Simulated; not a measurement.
# Layer-resolved density of states of K/Ta(110)

The density of states of K/Ta(110), projected onto the atoms of each layer (PBE, 6 × 6 k-points in the plane). Symbols along the top name the layers, the dashed line is the Fermi level. The brightest or darkest 1 % of values share one colour.

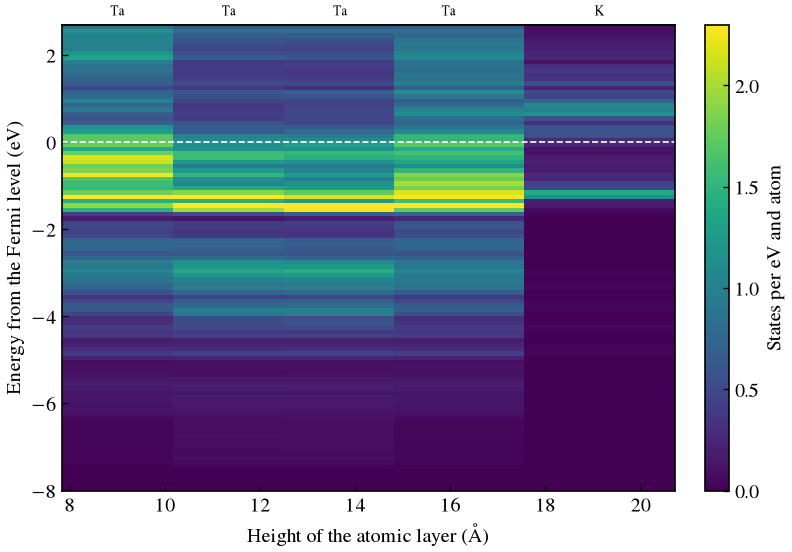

The filled K states in this window gather around −1.1 eV: 82 % of them lie within 0.75 eV of it. Within 1 eV of the Fermi level the Ta layer at 9.0 Å has the most states, 1.45 per eV and atom, and the K layer at 19.1 Å (one atom a cell, where full layers have four) the fewest, 0.45. There is one K atom to 31.0 Å² of surface. K sits on the upper face alone, in hollows; whether it would rather sit elsewhere isn't told here. The lower face is bare. Only some of the empty bands were computed, so the map stops below the last of them and may lack states near its top. Spin–orbit coupling is left out.

Cost of the run (relaxation of atoms and DOS, PBE, KTa16, 17 atoms, k-mesh 6×6×1, cutoff 420 eV): 8.6 min of wall time on 4 threads of Arm Neoverse V1, shared host.
